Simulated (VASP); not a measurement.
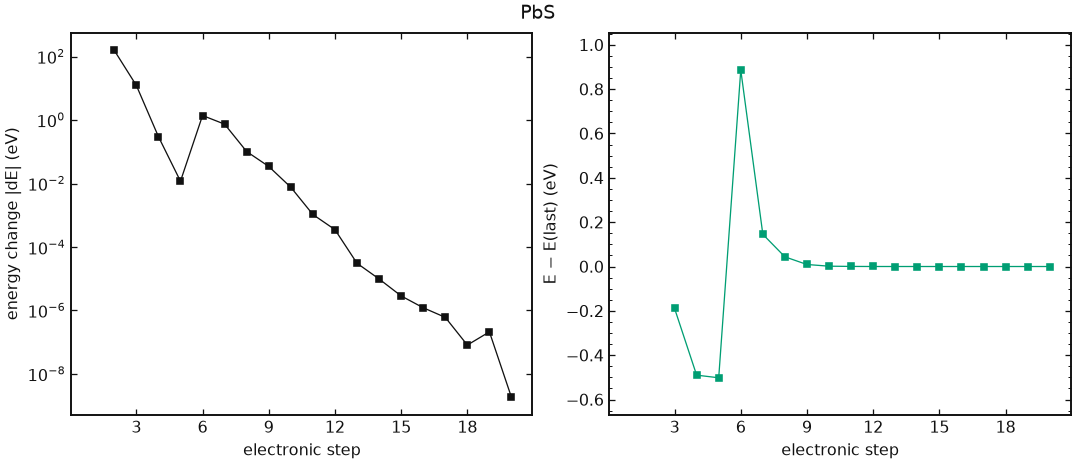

The plot shows the electronic steps of a calculation: energy change |dE|, free energy less its last value. The first two energies lie far off the scale and aren't drawn.

PbS (2 atoms in the cell), run with VASP.

INCAR
```
ENCUT = 520.000000
SIGMA = 0.020000
EDIFF = 1.00e-07
GGA = PE
PREC = Accurate
IBRION = -1
ISIF = 2
ISMEAR = -1
NBANDS = 17
NELM = 120
NSW = 0
LASPH = .TRUE.
LCHARG = .FALSE.
LWAVE = .FALSE.
LREAL = .FALSE.
ALGO = Conjugate
```

KPOINTS
```
KPOINTS created by Atomic Simulation Environment
0
Gamma
8 8 8
0 0 0
```

POSCAR
```
Pb S
 1.0000000000000000
     0.0000000000000000    2.9872326761987287    2.9872326761987287
     2.9872326761987287   -0.0000000000000000    2.9872326761987287
     2.9872326761987287    2.9872326761987287   -0.0000000000000000
 Pb  S
   1   1
Cartesian
  0.0000000000000000  0.0000000000000000  0.0000000000000000
  2.9872326761987287  2.9872326761987287  2.9872326761987287
```

### How did this run end?

The run converged; it took 20 steps. The energy change falls unevenly and jumps up by a factor of two or more twice on the way down, most sharply at step 6 (by a factor of about 100).

### Read the energy change at the first and at the last step drawn.

It starts near 200 and ends near 2 × 10⁻⁹ eV.

Timing: the VASP run behind this (2 atoms in its input) took 36 s (wall time) on one MPI rank of Intel Xeon Platinum 8488C. The command was `mpirun -np 1 vasp_std`. The host was shared, so the time is rough.
